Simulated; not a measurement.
```sh
dft run in.yaml --threads 2 --pin off --events-out ev --progress --plain --max-ram 4352MiB
```

```yaml
crystal:
  periodic: [false, false, false]
  atoms:
    - {symbol: Si, position_ang: [-1.082149, 0.972058, -1.221674]}
    - {symbol: C, position_ang: [-0.033497, 0.196749, -0.109793]}
    - {symbol: C, position_ang: [0.473930, -0.742984, 0.671263]}
    - {symbol: Cl, position_ang: [-0.142786, -2.279205, 0.873566]}
    - {symbol: H, position_ang: [-0.592972, 2.360594, -1.454635]}
    - {symbol: H, position_ang: [1.377474, -0.507212, 1.241263]}
basis:
  gaussian: {orbitals: def2-TZVPP}
total_charge: 1
correlation: {method: ccsd_t}
```

Describe the molecule in this file.

It has 6 atoms: 2 carbon, 2 hydrogen, 1 chlorine and 1 silicon (C₂H₂ClSi⁺). As SMILES it reads `[SiH+]=C=CCl`. It has no ring. Among its groups: C–Cl bond, Si–H bond. The point group is Cs. All atoms lie on one plane. Coordination: 1 Si bent; 1 C bent; 1 C trigonal planar.

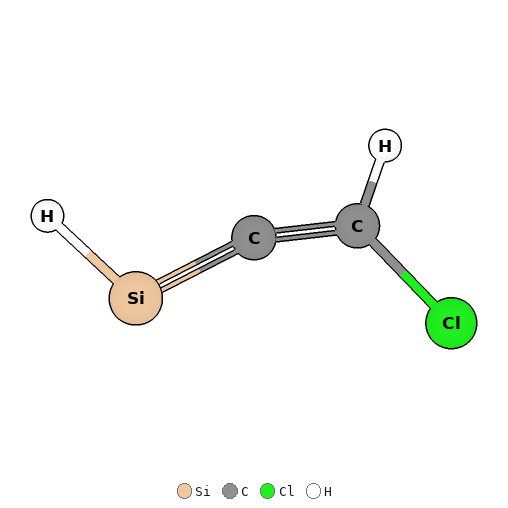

Run time: the CCSD(T)/def2-TZVPP run behind this (6 atoms in its input) needed 37 s on 2 threads of Arm Neoverse V1. The host was shared, and the program was a development build.
